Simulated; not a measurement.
## Geometry relaxation, with input and output: MoH₂OF₆ (part 1 of 2)

- system: MoH₂OF₆
- method: RKS PBE0/def2-SVP

The input holds or restrains some coordinates. It belongs to a series of runs on one base structure; here: pulled along the bonds that form and break, towards end A.

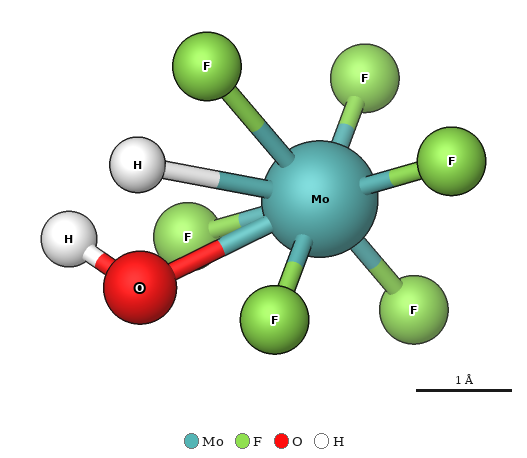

Fig. 1: The structure as given in the input (ball-and-stick view, seen at a tilt). Sticks mark near contacts. Bond lengths as drawn: F–Mo 1.77 to 2.12 Å, H–Mo 2.19 Å, H–O 1.01 Å and Mo–O 2.16 Å.

**Key numbers**

| quantity | value |
| --- | --- |
| outcome | converged under the restraints of the input |
| total energy | −20209.4361 eV |
| mean-field energy | −20209.4361 eV |
| largest force (length of the vector) at the end, held atoms and coordinates included | 1.062 eV/Å |
| hardware | 4 threads of Arm Neoverse V2, 24 GiB of memory available, shared host |
| wall time | 43 s (CPU time 2.7 min) |
| peak memory | 0.44 GiB |

The run takes a singlet; with an open-shell metal another spin state may lie lower.

**Input**
```yaml
crystal:
  periodic: [false, false, false]
  atoms:
    - { symbol: Mo, position_ang: [0.0, 0.0, 0.0] }
    - { symbol: F, position_ang: [0.0, 0.0, 2.12] }
    - { symbol: F, position_ang: [1.77, 0.0, 0.0] }
    - { symbol: F, position_ang: [0.0, 1.77, 0.0] }
    - { symbol: F, position_ang: [-1.77, 0.0, 0.0] }
    - { symbol: F, position_ang: [0.0, -1.77, 0.0] }
    - { symbol: F, position_ang: [0.0, 0.0, -1.77] }
    - { symbol: O, position_ang: [1.4195, 1.4788, 0.6811] }
    - { symbol: H, position_ang: [2.1501, 1.0257, 1.2113] }
    - { symbol: H, position_ang: [0.8521, 0.8877, 1.806] }
basis:
  gaussian: { orbitals: def2-SVP }
hamiltonian:
  xc: pbe0
relax:
  f_tol: 0.15
  max_steps: 25
  restrain:
    - { distance: [0, 7], at: 3.06, k: 30.0 }
    - { distance: [9, 1], at: 2.12, k: 30.0 }
    - { distance: [0, 1], at: 1.77, k: 30.0 }
    - { distance: [9, 7], at: 1.01, k: 30.0 }
output:
  orbitals: {}
```

Launch command:
```bash
dft run input.yaml --threads 4 --pin off --max-ram 5120MiB --backend cpu --events-out ev --progress --plain --runs-dir out
```

**The program's output**
```
The last accepted step is kept in [file] (removed where the run ends without a failure and the disk answers)
Engine: dft, aarch64-unknown-linux-gnu
Functional definition: PBE0
  parameter a = 0.25
  parameter kappa = 0.804
  parameter beta = 0.06672455060314922
  exchange = (1 - a)*pbe_x(kappa = kappa, mu = beta*pi^2/3) + a*exact_x
  correlation = pbe_c(beta = beta)
1455 factors; integrals over basis functions are off by at most 4.1e-4 eV
mean field evaluation 1: about -20180.0492 eV, gradient 1.0e2 eV
mean field evaluation 2: about -19863.6805 eV, gradient 3.5e2 eV
mean field evaluation 4: about -20189.6837 eV, gradient 7.4e1 eV
mean field evaluation 8: about -20199.2858 eV, gradient 7.5e-1 eV
mean field evaluation 16: about -20199.4513 eV, gradient 5.8e-3 eV
mean field -20199.45133336 eV, -742.3161448211 hartree, gradient 6.4e-5 eV, S^2 0.000000; 0 other end points of the search recorded, 0 dependent functions left out
the calculation of the forces begins
reference -20199.45139180 eV, -742.3161469688 hartree; 39, 39 occupied and 100, 100 virtual orbitals, 1455 factors
relax step   1: F+E_penalty+E_count = -20199.45133336 eV  Δ(F+E_penalty+E_count) = +0.000e0 eV  max|allowed force component| = 1.567e1 eV/Å  E_restraint = 27.01146448 eV  max|allowed force component, restraints' pulls added| = 3.344e1 eV/Å  Δτ_max = 0.0000 Å  (43 SCF iters, accepted)
  distance Mo 0 - O 7 = 2.1600 Å
  distance H 9 - F 1 = 1.2699 Å
  distance Mo 0 - F 1 = 2.1200 Å
  distance H 9 - O 7 = 1.3917 Å
these checks for a lower state are left out or cut short: starts, cluster_reference, orbital_swaps, neighbouring_geometries, increment
1455 factors; integrals over basis functions are off by at most 5.9e-4 eV
mean field evaluation 32: about -20203.7660 eV, gradient 2.6e-2 eV
mean field -20203.76600040 eV, -742.4747059104 hartree, gradient 2.1e-5 eV, S^2 0.000000; 0 other end points of the search recorded, 0 dependent functions left out
[... from here on the field's lines of each further geometry are left out, up to the last ...]
relax step   2: F+E_penalty+E_count = -20203.76600040 eV  Δ(F+E_penalty+E_count) = -4.315e0 eV  max|allowed force component| = 1.069e1 eV/Å  E_restraint = 14.37499794 eV  max|allowed force component, restraints' pulls added| = 2.230e1 eV/Å  Δτ_max = 0.1949 Å  (57 SCF iters, accepted)
relax step   3: F+E_penalty+E_count = -20206.22652178 eV  Δ(F+E_penalty+E_count) = -2.461e0 eV  max|allowed force component| = 6.233e0 eV/Å  E_restraint = 4.94264353 eV  max|allowed force component, restraints' pulls added| = 1.153e1 eV/Å  Δτ_max = 0.1948 Å  (55 SCF iters, accepted)
relax step   4: F+E_penalty+E_count = -20207.64490413 eV  Δ(F+E_penalty+E_count) = -1.418e0 eV  max|allowed force component| = 4.316e0 eV/Å  E_restraint = 1.02206634 eV  max|allowed force component, restraints' pulls added| = 6.309e0 eV/Å  Δτ_max = 0.1911 Å  (49 SCF iters, accepted)
relax step   5: F+E_penalty+E_count = -20208.70884909 eV  Δ(F+E_penalty+E_count) = -1.064e0 eV  max|allowed force component| = 1.804e0 eV/Å  E_restraint = 0.03155296 eV  max|allowed force component, restraints' pulls added| = 1.456e0 eV/Å  Δτ_max = 0.1953 Å  (46 SCF iters, accepted)
relax step   6: F+E_penalty+E_count = -20209.17271930 eV  Δ(F+E_penalty+E_count) = -4.639e-1 eV  max|allowed force component| = 1.499e0 eV/Å  E_restraint = 0.05894885 eV  max|allowed force component, restraints' pulls added| = 1.583e0 eV/Å  Δτ_max = 0.2000 Å  (46 SCF iters, accepted)
relax step   7: F+E_penalty+E_count = -20209.36482787 eV  Δ(F+E_penalty+E_count) = -1.921e-1 eV  max|allowed force component| = 1.147e0 eV/Å  E_restraint = 0.04081080 eV  max|allowed force component, restraints' pulls added| = 6.224e-1 eV/Å  Δτ_max = 0.2000 Å  (42 SCF iters, accepted)
relax step   8: F+E_penalty+E_count = -20209.41848848 eV  Δ(F+E_penalty+E_count) = -5.366e-2 eV  max|allowed force component| = 9.986e-1 eV/Å  E_restraint = 0.02952482 eV  max|allowed force component, restraints' pulls added| = 3.329e-1 eV/Å  Δτ_max = 0.1999 Å  (37 SCF iters, accepted)
relax step   9: F+E_penalty+E_count = -20209.42963844 eV  Δ(F+E_penalty+E_count) = -1.115e-2 eV  max|allowed force component| = 1.035e0 eV/Å  E_restraint = 0.02855417 eV  max|allowed force component, restraints' pulls added| = 1.122e-1 eV/Å  Δτ_max = 0.1366 Å  (35 SCF iters, accepted)
relax step  10: F+E_penalty+E_count = -20209.41584796 eV  Δ(F+E_penalty+E_count) = +1.379e-2 eV  max|allowed force component| = 1.256e0 eV/Å  E_restraint = 0.02744867 eV  max|allowed force component, restraints' pulls added| = 1.256e0 eV/Å  Δτ_max = 0.1998 Å  (35 SCF iters, rejected (line search))
relax step  11: F+E_penalty+E_count = -20209.43178234 eV  Δ(F+E_penalty+E_count) = -2.144e-3 eV  max|allowed force component| = 1.051e0 eV/Å  E_restraint = 0.02698033 eV  max|allowed force component, restraints' pulls added| = 3.235e-1 eV/Å  Δτ_max = 0.0976 Å  (35 SCF iters, accepted)
the calculation of the forces begins
reference -20209.43610732 eV, -742.6830784963 hartree; 39, 39 occupied and 100, 100 virtual orbitals, 1456 factors
relax step  12: F+E_penalty+E_count = -20209.43604956 eV  Δ(F+E_penalty+E_count) = -4.267e-3 eV  max|allowed force component| = 1.025e0 eV/Å  E_restraint = 0.02737711 eV  max|allowed force component, restraints' pulls added| = 2.331e-2 eV/Å  Δτ_max = 0.1000 Å  (34 SCF iters, accepted)
  distance Mo 0 - O 7 = 3.0697 Å
  distance H 9 - F 1 = 2.1249 Å
  distance Mo 0 - F 1 = 1.7998 Å
  distance H 9 - O 7 = 0.9814 Å
1456 factors; integrals over basis functions are off by at most 9.4e-4 eV
mean field evaluation 128: about -20209.4360 eV, gradient 3.3e-2 eV
```

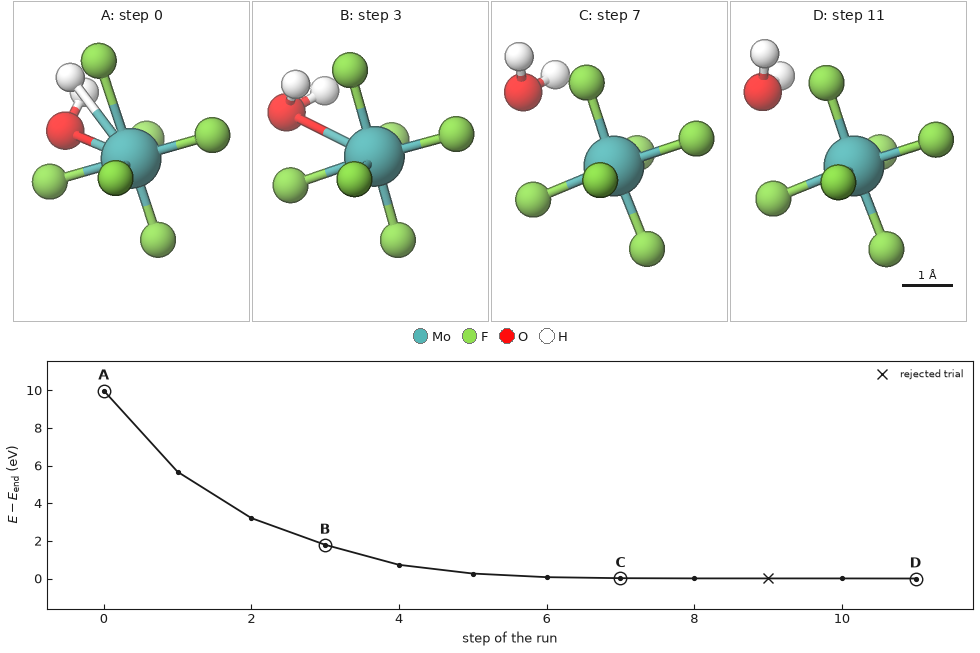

Fig. 2: Frames of the restrained relaxation (ball-and-stick view, seen at a tilt) above the curves, on which the letters mark them (the first geometry is step 0 here and step 1 in the log).

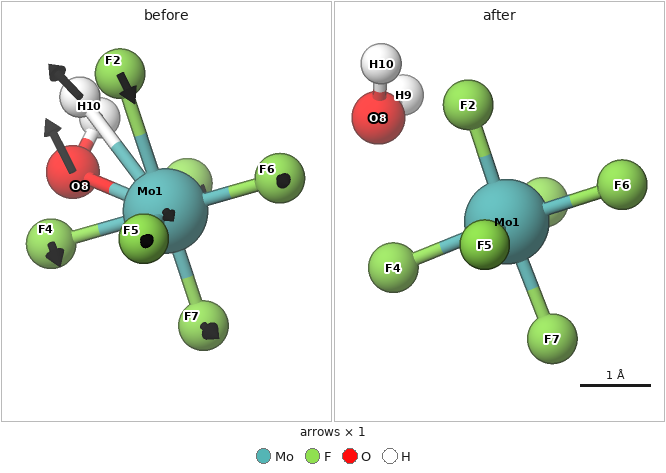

Fig. 3: Before (left) and after (right) the restrained relaxation, at one scale (ball-and-stick view, seen at a tilt). The black arrows give the displacements, at true length. Over 11 geometry steps the energy falls by 9.985 eV. Largest force component: 16 eV/Å at the start, 1 eV/Å at the end. The line search rejected the trial step at point 9 (counted from 0) and went back. O8 moves most after the best rigid fit: 0.90 Å. Largest moves by element: O 0.90 Å, H 0.82 Å, F 0.50 Å, Mo 0.23 Å. Among the contacts that change: Mo1–H10 2.185 → 3.207 Å, Mo1–O8 2.160 → 3.070 Å, O8–H10 1.392 → 0.981 Å, Mo1–F2 2.120 → 1.800 Å. New bonds form: O8–H10 (1.39 → 0.98 Å). Bonds break: Mo1–O8 (2.16 → 3.07 Å). Among the angles that change: F3–Mo1–F4 90.0° → 97.4°, F3–Mo1–F5 180.0° → 173.1°, F4–Mo1–F6 180.0° → 173.6°. (Atoms are counted from 1 in the order of the input.)

```
mean field -20209.43604956 eV, -742.6830763736 hartree, gradient 2.1e-5 eV, S^2 0.000000; 1 other end points of the search recorded, 0 dependent functions left out
the calculation of the forces begins
reference -20209.43610732 eV, -742.6830784963 hartree; 39, 39 occupied and 100, 100 virtual orbitals, 1456 factors
Total energy: -20209.43610732 eV, -742.6830784963 hartree
Atom 0 at    -0.146161    -0.115946    -0.140591 Å, force    -0.176580    -0.214170    -1.025483 eV/Å
Atom 1 at    -0.101117    -0.063511     1.657865 Å, force    -0.083723    -0.058615     0.842668 eV/Å
Atom 2 at     1.650332    -0.281851    -0.343816 Å, force    -0.003123     0.007347    -0.005972 eV/Å
Atom 3 at    -0.241850     1.674885    -0.361082 Å, force     0.005058     0.008501     0.004787 eV/Å
Atom 4 at    -1.966908    -0.144160    -0.038853 Å, force    -0.012407     0.002651    -0.006608 eV/Å
Atom 5 at    -0.222379    -1.936700    -0.022858 Å, force    -0.007547    -0.014127    -0.007338 eV/Å
Atom 6 at    -0.308748    -0.294069    -1.947065 Å, force    -0.006313    -0.008745    -0.008193 eV/Å
Atom 7 at     1.732776     1.714017     1.454305 Å, force    -0.154146    -0.152033     0.893198 eV/Å
Atom 8 at     2.668752     1.489983     1.506111 Å, force    -0.009372     0.010017    -0.001908 eV/Å
Atom 9 at     1.357003     1.349553     2.284384 Å, force     0.448154     0.419174    -0.685150 eV/Å
Dipole moment:     0.389022     0.032868     0.425989 e Å
```

**Trajectory as extended XYZ (Å, eV, eV/Å), 12 frames, from step=1 to step=12**
```
10
Properties=species:S:1:pos:R:3:forces:R:3 step=1 energy=-20199.45133
Mo    0.0000    0.0000    0.0000    0.0732   1.3965   2.1566
F     0.0000    0.0000    2.1200    1.2667   1.1749  -1.3191
F     1.7700    0.0000    0.0000    5.7246 -12.0631  -7.0026
F     0.0000    1.7700    0.0000  -12.2720   5.3502  -7.0196
F    -1.7700    0.0000    0.0000   -2.1679  -0.0527   0.4700
F     0.0000   -1.7700    0.0000    0.0055  -2.5977   0.3834
F     0.0000    0.0000   -1.7700    0.1422   0.0254  -1.9108
O     1.4195    1.4788    0.6811    6.9089   4.5305  15.6742
H     2.1501    1.0257    1.2113    1.1528   1.4253  -0.5958
H     0.8521    0.8877    1.8060   -0.8340   0.8107  -0.8361
10
Properties=species:S:1:pos:R:3:forces:R:3 step=2 energy=-20203.76600
Mo   -0.0555   -0.0518    0.0199    3.5647   4.4348   1.5754
F    -0.0663   -0.0701    2.0697    0.2579   0.1491  -1.9466
F     1.7837   -0.0601   -0.0356    0.9858  -6.1345  -3.5952
F    -0.0595    1.7851   -0.0339   -6.4310   0.5213  -3.7471
F    -1.8002   -0.0037    0.0043   -2.7638  -0.2270   0.1846
F    -0.0033   -1.8018    0.0035   -0.1791  -2.7560   0.1412
F    -0.0013   -0.0020   -1.7758   -0.1787  -0.2525  -0.6197
O     1.5017    1.5782    0.8272    1.7177   0.6564  10.6905
H     2.1850    1.0282    1.2244    2.3634   0.6662  -0.3968
H     0.9374    0.9901    1.7448    0.6631   2.9422  -2.2864
```
